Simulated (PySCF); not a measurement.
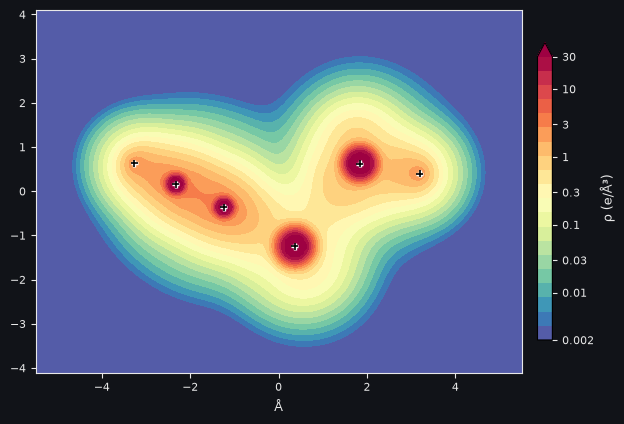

The electron density on a plane through atoms (crosses mark nuclei in the plane).

Theory: PySCF, PBE0/pcSseg-1, SCF density, gas phase, non-relativistic.

Candidates:
A. C₄H₉OP (SMILES O=[PH]1CCCC1)
B. C₂H₆PSi (SMILES C#C[SiH2][PH3+]) (charge +1)
C. C₂H₆FNSi

**Which candidate gave the map?**

Candidate B: C₂H₆PSi on the plane of atoms Si3, P4 and H8, which holds C, Si, P and H. C–C (1.21 Å): ρ is about 2.7 e/Å³ halfway. C–Si (1.84 Å): ρ is about 0.95 e/Å³ halfway.

Time and hardware: 3 timed runs behind this (PBE0/pcSseg-1 NMR shielding; inputs of 10 to 15 atoms) needed 10 to 37 s of wall time each, on one thread of Arm Neoverse N1 or Arm Neoverse V2. The hosts were shared with other jobs.
